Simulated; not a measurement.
**CH6GaNSn: density, localisation and related maps**

The calculation's input:

```
crystal:
  periodic: [false, false, false]
  atoms:
    - {symbol: C, position_ang: [-1.769382, -1.750088, 0.573052]}
    - {symbol: Ga, position_ang: [-0.126955, -0.620182, 0.568038]}
    - {symbol: "N", position_ang: [-0.448692, 1.258793, -0.259170]}
    - {symbol: Sn, position_ang: [1.465918, 1.333164, 1.092480]}
    - {symbol: H, position_ang: [-1.237020, 1.878894, -0.034434]}
    - {symbol: H, position_ang: [0.091528, 0.585970, 2.193962]}
    - {symbol: H, position_ang: [-2.005156, -2.055239, -0.466475]}
    - {symbol: H, position_ang: [-0.235171, 1.363834, -1.257841]}
    - {symbol: H, position_ang: [-1.627618, -2.658857, 1.188694]}
    - {symbol: H, position_ang: [-2.621264, -1.163708, 0.972256]}
basis:
  gaussian:
    orbitals: def2-TZVPD
hamiltonian:
  xc: pbe0
output: {forces: true, orbitals: {seedname: orbitals}}
```

Launched as:

```sh
dft run input.yaml --threads 2 --pin off --max-ram 4350MiB --events-out events.jsonl --progress --plain --runs-dir runs
```

Geometry: PBE-D3(BJ)/def2-SVP; core potentials replace the inner electrons of Sn.

Computed with an electronic-structure code, isolated molecule in a Gaussian basis; Kohn-Sham density functional theory, functional PBE0.

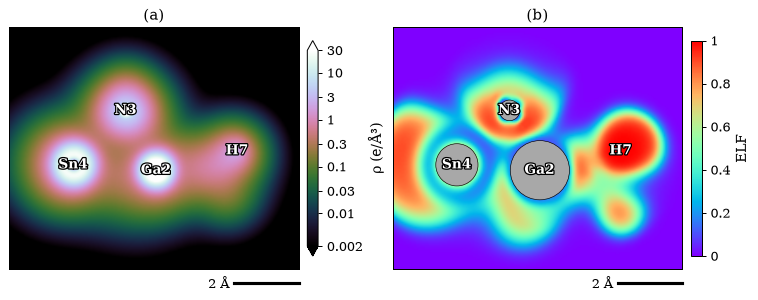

Figure 1. (a) electron density; (b) ELF on the plane of atoms Ga2, Sn4 and N3. Grey discs cover the atomic cores in the ELF map.

Read the bonding off the picture.

Answer. The section cuts through Ga, N, Sn and H sites. Ga–N (2.08 Å): ρ is about 0.54 e/Å³ halfway; the ELF peaks at about 0.90 in the valence shell of N, 0.6 Å from its nucleus, and is about 0.35 at the midpoint. Sn–N (2.34 Å): the density is about 0.41 e/Å³ at the midpoint; the ELF peaks at about 0.90 in the valence shell of N, 0.7 Å from its nucleus, and drops to about 0.15 between the two atoms. Ga–Sn (2.57 Å): ρ at the midpoint is about 0.35 e/Å³; the ELF is about 0.35 at the midpoint.

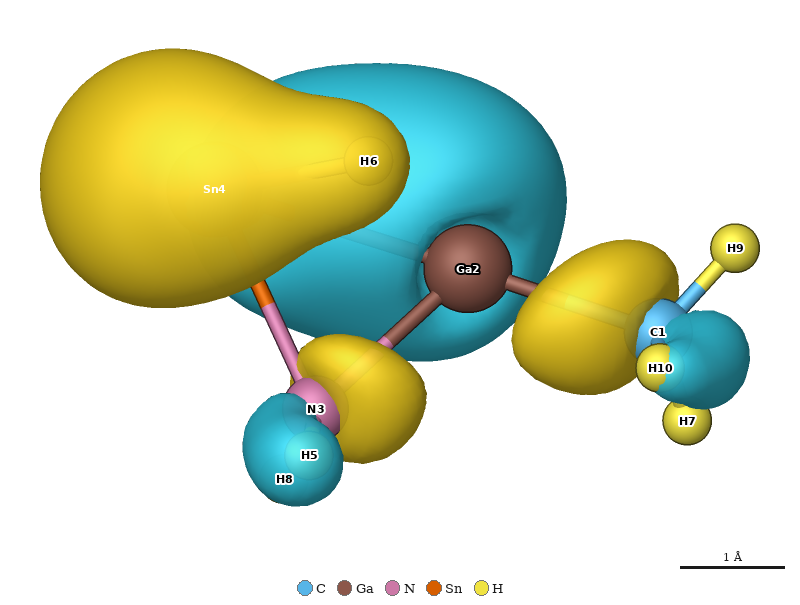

Figure 2. The HOMO at ±0.1 Å⁻³ᐟ² (yellow and cyan are the two phases), seen across its widest extent.

What is the character of this orbital?

Answer. It lies mainly on Sn4 (about 40 %), Ga2 (about 35 %) and C1 (about 5 %). Its energy is −5.32 eV.

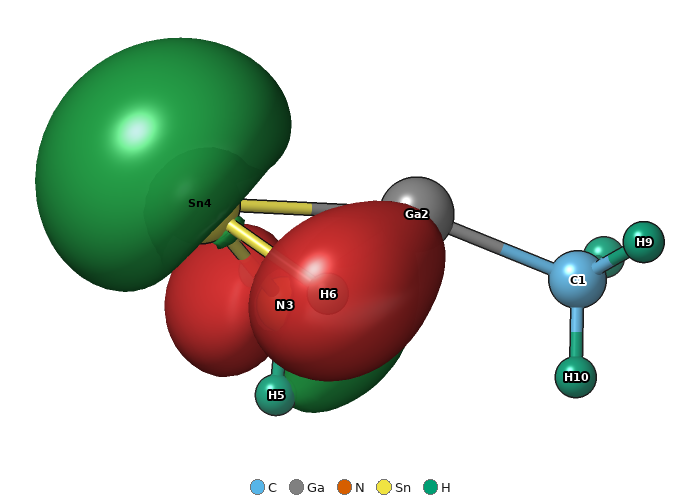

Figure 3. The HOMO−1 at ±0.1 Å⁻³ᐟ² (green and red are the two phases), seen from one side.

Describe this orbital and give its energy.

Answer. By Hirshfeld shares it lies mainly on Sn4 (about 50 %), N3 (about 25 %), H6 (about 15 %) and Ga2 (about 10 %). Its energy is −7.13 eV.

The run behind this (10 atoms in its input) took 6 s on 2 threads of Intel Xeon 6975P-C (Granite Rapids). The host was shared, so the time is rough. The program was a development build.
